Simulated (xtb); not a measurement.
# CH₆FNOSi: polarizability calculation

- system: CH₆FNOSi, SMILES OCN[SiH2]F
- method: PTB (xtb 6.7.1 later snapshot)

The geometry comes from this level: PBE0-D4/def2-TZVP.

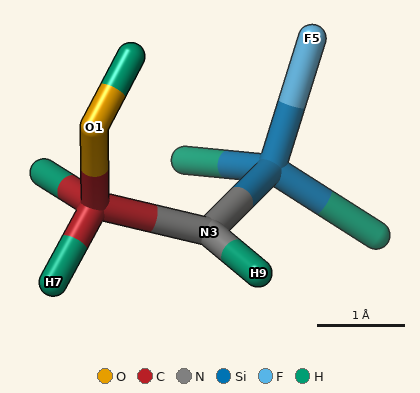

The input geometry (stick view, seen at a tilt; atoms are numbered from 1 in the order of the input).

Input (input.xyz):
```
11

O     -1.116600    -1.020600     1.488000
C      0.104100    -1.004800     0.790700
N      0.527400     0.304400     0.378100
Si     0.282600     0.962700    -1.169800
F     -1.243800     1.379700    -1.449300
H     -1.792400    -0.637300     0.920300
H      0.828400    -1.442300     1.481400
H      0.060900    -1.639300    -0.104400
H      0.730900     0.920800     1.150900
H      0.591400    -0.074300    -2.179100
H      1.092600     2.194100    -1.286100
```

Machine: 1 thread of Arm Neoverse V2, 24 GiB of memory available, shared host.

Run as:
```bash
xtb --ptb --alpha -- input.xyz | tee input.out
```

Output:
```
* xtb version 6.7.1
   ID    Z sym.   atoms
    1    8 O      1
    2    6 C      2
    3    7 N      3
    4   14 Si     4
    5    9 F      5
    6    1 H      6-11

           -------------------------------------------------
          |                Calculation Setup                |
           -------------------------------------------------

          program call               : xtb --ptb --alpha -- input.xyz
          coordinate file            : input.xyz
          omp threads                :                     1

           -------------------------------------------------
          |                      P T B                      |
           -------------------------------------------------

                              @@@ @

          ...................................................
          :                      SETUP                      :
          :.................................................:
          :  # atomic orbitals                  95          :
          :  # shells                           43          :
          :  # electrons                        32          :
          :  # open shells                       0          :
          :  max. iterations                     2          :
          :  Hamiltonian                       PTB          :
          :  PC potential                    false          :
          :  electronic temp.          300.0000000     K    :
          :  -> integral cutoff          0.2500000E+02      :
          :  verbosity level                     2          :
          ...................................................

          --- Calculation progress: ---
              1st iteration...
              2nd iteration...
          --- Two-step SCF done. ---

           -------------------------------------------------
          |                Property Printout                |
           -------------------------------------------------

    * Orbital Energies and Occupations

         #    Occupation            Energy/Eh            Energy/eV
      -------------------------------------------------------------
         1        2.0000           -1.3271540             -36.1137
       ...           ...                  ...                  ...
         4        2.0000           -0.7926967             -21.5704
         5        2.0000           -0.7512381             -20.4422
         6        2.0000           -0.6352400             -17.2858
         7        2.0000           -0.5934286             -16.1480
         8        2.0000           -0.5876145             -15.9898
         9        2.0000           -0.5791794             -15.7603
        10        2.0000           -0.5583952             -15.1947
        11        2.0000           -0.5379734             -14.6390
        12        2.0000           -0.4875893             -13.2680
        13        2.0000           -0.4402162             -11.9789
        14        2.0000           -0.4158977             -11.3172
        15        2.0000           -0.3911853             -10.6447
        16        2.0000           -0.3734838             -10.1630 (HOMO)
        17                          0.1482776               4.0348 (LUMO)
        18                          0.1800304               4.8989
        19                          0.1892294               5.1492
        20                          0.2173011               5.9131
        21                          0.2736913               7.4475
        22                          0.2804689               7.6319
        23                          0.2933070               7.9813
        24                          0.3047435               8.2925
        25                          0.3442398               9.3672
        26                          0.3529046               9.6030
        27                          0.4032808              10.9738
       ...                                ...                  ...
        95                        269.2116115            7325.6208
      -------------------------------------------------------------
                  HL-Gap            0.5217614 Eh           14.1979 eV
             Fermi-level            0.0000000 Eh            0.0000 eV

    * Atomic partial charges (q)     Shell populations (p)
    ------------------------------------------------------------------------------------
      #  sym   q                     1          2          3          4          5
    ------------------------------------------------------------------------------------
      1  O    -0.07611               1.04689    0.35554    3.43820    1.16530    0.07018
      2  C    -0.09663               0.52991    0.25263    2.09329    0.70722    0.51359
      3  N    -0.19719               0.76971    0.31567    2.86850    1.14918    0.09414
      4  Si    0.71098               0.58467    0.15988    1.54363    0.36167    0.63917
      5  F    -0.34902               1.33141    0.48380    3.96977    1.54956    0.01449
      6  H     0.05201               0.55826    0.09171    0.29801
      7  H     0.04654               0.69026    0.13975    0.12344
      8  H     0.03025               0.69508    0.14973    0.12495
      9  H     0.02754               0.60401    0.11231    0.25614
     10  H    -0.07408               0.77746    0.24190    0.05472
     11  H    -0.07428               0.77844    0.24086    0.05498
    ------------------------------------------------------------------------------------
      total:   0.00000

Wiberg/Mayer (AO) data.
largest (>0.10) Wiberg bond orders for each atom

 ---------------------------------------------------------------------------
     #   Z sym  total        # sym  WBO       # sym  WBO       # sym  WBO
 ---------------------------------------------------------------------------
     1   8      2.083 --     6      1.067     2      1.036
     2   6      4.134 --     3      1.047     1      1.036     8      1.016
                             7      1.003
     3   7      3.098 --     9      1.071     2      1.047     4      0.999
     4  14      3.744 --     3      0.999    11      0.939     5      0.939
                            10      0.925
     5   9      1.035 --     4      0.939
     6   1      1.091 --     1      1.067
     7   1      1.005 --     2      1.003
     8   1      1.033 --     2      1.016
     9   1      1.124 --     3      1.071
    10   1      1.029 --     4      0.925
    11   1      1.020 --     4      0.939
 ---------------------------------------------------------------------------

Topologies differ in total number of bonds
Writing topology from bond orders to xtbtopo.mol

 --------------------------------------
    Molecular dipole moment (a.u.)
    X        Y        Z
 --------------------------------------
    0.4072   0.1776  -0.1351
 --------------------------------------
    Total dipole moment (a.u. / Debye):
    0.4643   1.1801

 --------------------------------------
    Molecular quadrupole tensor: (a.u.)
         X         Y         Z
    X    1.0471
    Y    2.7548    0.5955
    Z    2.6107   12.0428   -1.6426

 --------------------------------------
    Numerical polarizability tensor: (a.u.)
         X         Y         Z
    X   40.2600    0.9503   -0.3845
    Y    0.9503   42.9083   -2.7721
    Z   -0.3845   -2.7721   42.9358
 --------------------------------------
    Total isotropic dipole polarizability (a.u. / Å³):
   42.0347   6.2289

------------------------------------------------------------------------
------------------------------------------------------------------------
 total:
 *  cpu-time:     0 d,  0 h,  0 min,  0.033 sec
 * ratio c/w:     1.000 speedup
 SCF:
 *  cpu-time:     0 d,  0 h,  0 min,  0.031 sec
 * ratio c/w:     1.000 speedup
```

Standard error:
```
normal termination of xtb
```

Key numbers:

```json
{"quantity": "outcome", "value": "converged"}
{"quantity": "electrons treated", "value": "32"}
{"quantity": "HOMO", "value": "−10.16 eV"}
{"quantity": "LUMO", "value": "4.03 eV"}
{"quantity": "dipole moment", "value": "1.18 D"}
{"quantity": "peak memory", "value": "0.072 GiB"}
```
